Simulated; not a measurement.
# GeHBrO: geometry optimisation

Aim: relax GeHBrO at this level.

Method: RKS PBE-D4/def2-TZVP; program: unnamed code.

### 1 The starting structure

4 atoms, charge 0, spin multiplicity 1.

Atoms are counted from 1 here; the program's logs count them from 0.

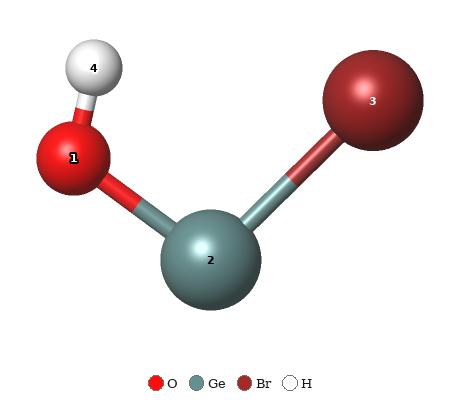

The starting geometry (colours as in the key); atoms are numbered from 1 in the order of the file.

Geometry (Å):

```xyz
4
BrGeHO
O    -0.9028    0.5789   -0.5269
Ge   -0.6826   -0.6361    0.7804
Br    1.7063   -0.8612    0.6789
H    -0.0653    0.8581   -0.9527
```

### 2 Relaxation

Input file input.yaml:

```yaml
crystal:
  periodic: [false, false, false]
  atoms:
    - { symbol: O, position_ang: [-0.902818, 0.578927, -0.526861] }
    - { symbol: Ge, position_ang: [-0.682562, -0.636106, 0.780424] }
    - { symbol: Br, position_ang: [1.706253, -0.861227, 0.678896] }
    - { symbol: H, position_ang: [-0.065273, 0.858106, -0.952659] }
basis:
  gaussian: { orbitals: def2-TZVP }
hamiltonian:
  xc: pbe
  dispersion: d4
output:
  forces: true
relax:
  f_tol: 0.003
  max_steps: 120
```

The run is started by

```sh
$ dft run input.yaml --threads 1 --pin off --max-ram 2560MiB --backend cpu --events-out ev --progress --plain --runs-dir out
```

What it wrote (excerpt; [...] marks lines left out):

```text
Warning: RAYON_NUM_THREADS=1 ignored (pool sized by the plan → 1); use --threads N
[...]
Functional definition: PBE
[...]
929 factors; their error is unknown
[...]
mean field -128609.76215449 eV, -4726.3215843496 hartree, gradient 1.4e-5 eV, S^2 0.000000; 0 other end points of the search recorded, 0 dependent functions left out
[...]
reference -128609.76218318 eV, -4726.3215854041 hartree; 38, 38 occupied and 95, 95 virtual orbitals, 929 factors
relax step   1: F+E_penalty+E_count = -128609.85438842 eV  Δ(F+E_penalty+E_count) = +0.000e0 eV  max|allowed force component| = 1.690e-1 eV/Å  Δτ_max = 0.0000 Å  (29 SCF iters, accepted)
[...]
relax step   6: F+E_penalty+E_count = -128609.85503646 eV  Δ(F+E_penalty+E_count) = -9.449e-6 eV  max|allowed force component| = 1.187e-2 eV/Å  Δτ_max = 0.0005 Å  (33 SCF iters, accepted)
[...]
relax step   7: F+E_penalty+E_count = -128609.85505453 eV  Δ(F+E_penalty+E_count) = -1.808e-5 eV  max|allowed force component| = 2.124e-3 eV/Å  Δτ_max = 0.0028 Å  (33 SCF iters, accepted)
929 factors; their error is unknown
[...]
mean field -128609.76287847 eV, -4726.3216109556 hartree, gradient 6.6e-5 eV, S^2 0.000000; 1 other end points of the search recorded, 0 dependent functions left out
[...]
reference -128609.76290715 eV, -4726.3216120095 hartree; 38, 38 occupied and 95, 95 virtual orbitals, 929 factors
Total energy: -128609.85508321 eV, -4726.3249994173 hartree
Atom 0 at    -0.903980     0.582167    -0.528799 Å, force     0.000350     0.000953    -0.000960 eV/Å
Atom 1 at    -0.678896    -0.635404     0.777647 Å, force    -0.002014    -0.000391     0.000650 eV/Å
Atom 2 at     1.706743    -0.863411     0.682380 Å, force     0.002124    -0.000106    -0.000151 eV/Å
Atom 3 at    -0.068267     0.856348    -0.951427 Å, force    -0.000461    -0.000457     0.000462 eV/Å
Dipole moment:    -0.167712     0.008775     0.014718 e Å
```

Run time: 19 s. Hardware: 1 thread of Intel Xeon Platinum 8488C (Sapphire Rapids), shared host; peak memory 0.17 GiB.

Energy and force along the way:

| step | energy from step 1 (eV) | largest force component (eV/Å) |
| --- | --- | --- |
| 1 | 0.0000 | 0.1690 |
| 2 | -0.0002 | 0.0789 |
| 3 | -0.0005 | 0.0846 |
| 4 | -0.0006 | 0.0635 |
| 5 | -0.0006 | 0.0195 |
| 6 | -0.0006 | 0.0119 |
| 7 | -0.0007 | 0.0021 |

Bonds that changed most:

| bond | before (Å) | after (Å) | change (Å) |
| --- | --- | --- | --- |
| O1–H4 | 0.980 | 0.976 | -0.004 |
| Ge2–Br3 | 2.402 | 2.398 | -0.003 |
| O1–Ge2 | 1.798 | 1.800 | +0.002 |

### 3 Summary of results

| quantity | value |
| --- | --- |
| energy gained | 0.0007 eV |
| root mean square move | 0.004 Å |
| dipole moment | 0.81 D |

**Reading.** Bond lengths: O1–Ge2 1.800 Å, O1–H4 0.976 Å, Ge2–Br3 2.398 Å. Angles: Ge2–O1–H4 113.4°, O1–Ge2–Br3 99.2°. No frequencies were computed here.
